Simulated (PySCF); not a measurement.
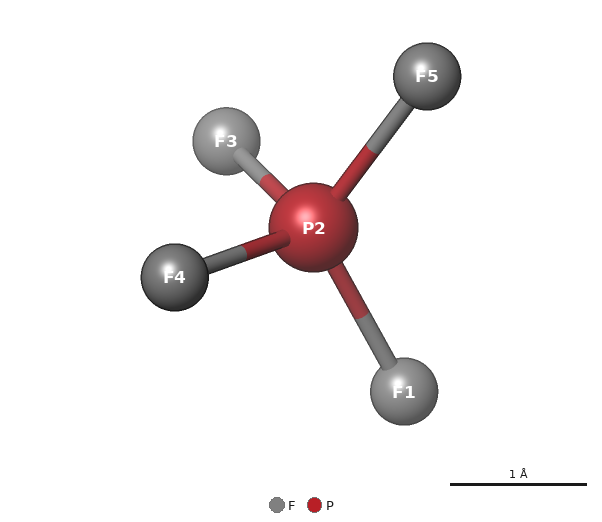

Orthographic view. Atoms fade into the background with distance from the viewer. The species has charge +1 and is a spin singlet. Geometry: a frame of a GFN2-xTB molecular-dynamics simulation, not a minimum.

Write a MOL file (V2000) with the atoms in numerical order, bonds sorted by atom number with the orders drawn, and coordinates in the frame of the picture: x right, y up, z towards the viewer, origin at the mean position.

```
PF4
                    3D

  5  4  0  0  0  0  0  0  0  0999 V2000
    0.7000   -1.2400   -0.6100 F   0  0  0  0  0  0  0  0  0  0  0  0
    0.0300   -0.0300    0.0200 P   0  0  0  0  0  0  0  0  0  0  0  0
   -0.6100    0.6000   -1.1400 F   0  0  0  0  0  0  0  0  0  0  0  0
   -0.9900   -0.4000    1.0900 F   0  0  0  0  0  0  0  0  0  0  0  0
    0.8700    1.0800    0.6400 F   0  0  0  0  0  0  0  0  0  0  0  0
  1  2  1  0
  2  3  1  0
  2  4  1  0
  2  5  1  0
M  CHG  1   2   1
M  END
```

Run time: the PBE0/pcSseg-1 NMR shielding run behind this (5 atoms in its input) took 9.5 s of wall time on one thread (processor not recorded).
